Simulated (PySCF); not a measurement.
C6H7NSi (SMILES N#CCC#C[SiH]1CC1)

```xyz
15

N    -4.2612    1.6932    0.5608
C    -3.6969    0.7472    0.2589
C    -2.9709   -0.4421   -0.1266
C    -1.5796   -0.1077   -0.3841
C    -0.4286    0.1848   -0.5849
Si    1.3224    0.6301   -0.9143
C     2.5618    0.2321    0.4464
C     2.5793   -0.7607   -0.7267
H    -3.0363   -1.1768    0.6837
H    -3.4310   -0.8637   -1.0274
H     1.5310    1.7244   -1.8439
H     2.2261   -0.1616    1.3954
H     3.4489    0.8388    0.5629
H     3.4779   -0.7641   -1.3275
H     2.2526   -1.7660   -0.5003
```

Geometry: GFN2-xTB.

The calculation used PBE0/pcSseg-1, SCF density, gas phase, non-relativistic in PySCF.

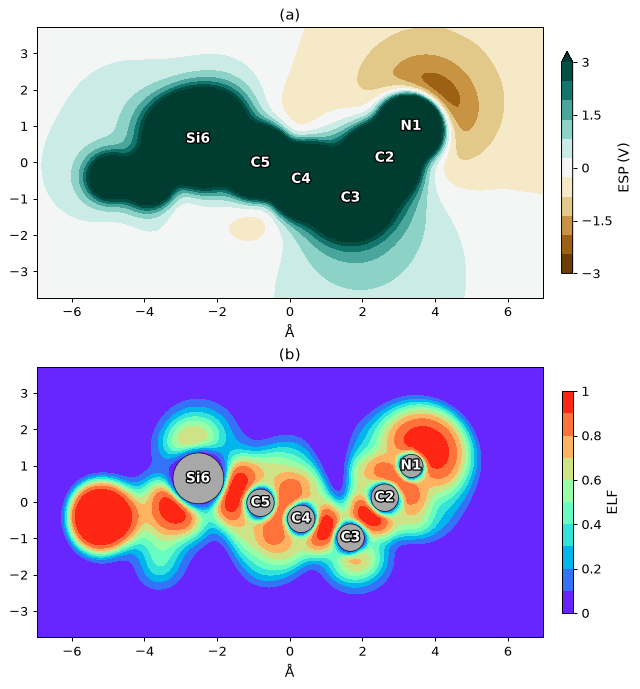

Figure 1. (a) electrostatic potential; (b) ELF on the plane of atoms C2, C3 and C4. Grey discs cover the atomic cores in the ELF map.

**Interpret the plot.**

The section cuts through N, C and Si sites.
C–N (1.14 Å): the ELF peaks at about 0.85 between the atoms (a multiple bond).
C–C (1.20 Å): the ELF peaks at about 0.85 between the atoms; a multiple bond.
C–Si (1.84 Å): the ELF peaks at about 0.95 between the atoms; localised, covalent bonding.
The ELF also peaks beside N1, away from the bonds: lone-pair regions.
In this plane, outside the dense part of the molecule, the potential is most negative (−2.2 V) near N1.

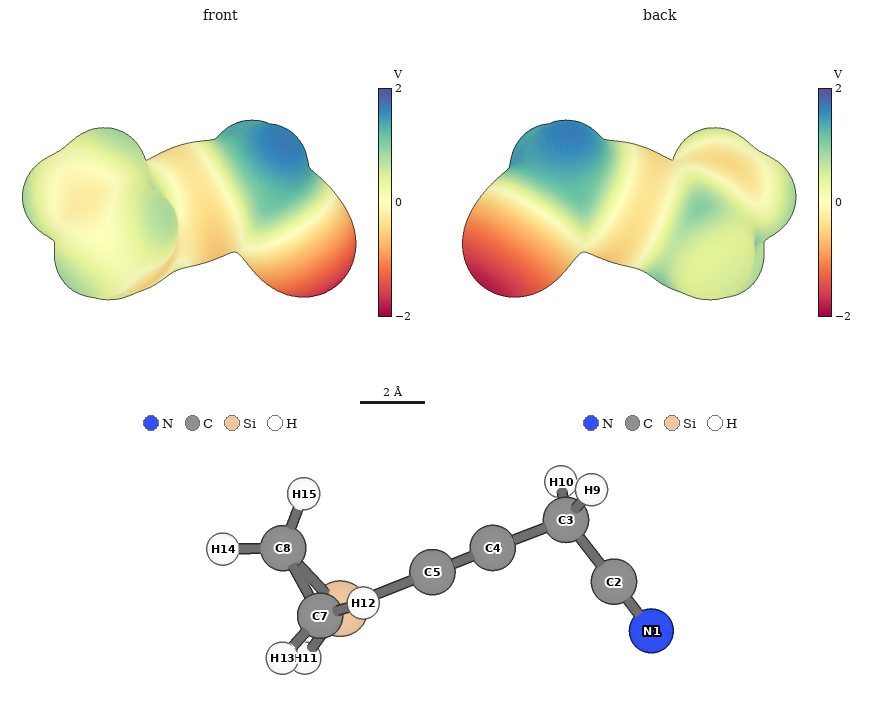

Figure 2. The electrostatic potential painted on the density surface at 0.002 e/bohr³, seen from the front and from behind; red is negative and blue positive. The bare structure is drawn below in the same view.

**Where is the surface potential most negative and most positive?**

The most negative region (about −1.8 V, or −42 kcal/mol for a unit charge) lies over N1, the most positive (about +1.7 V, or +39 kcal/mol for a unit charge) over H9 and H10. N1 is a likely acceptor of a hydrogen bond.

**What dipole moment does the calculation give?**

Its dipole moment is 3.60 D.

Time and hardware: the PBE0/pcSseg-1 NMR shielding run behind this (15 atoms in its input) took 45 s on one thread (processor not recorded).
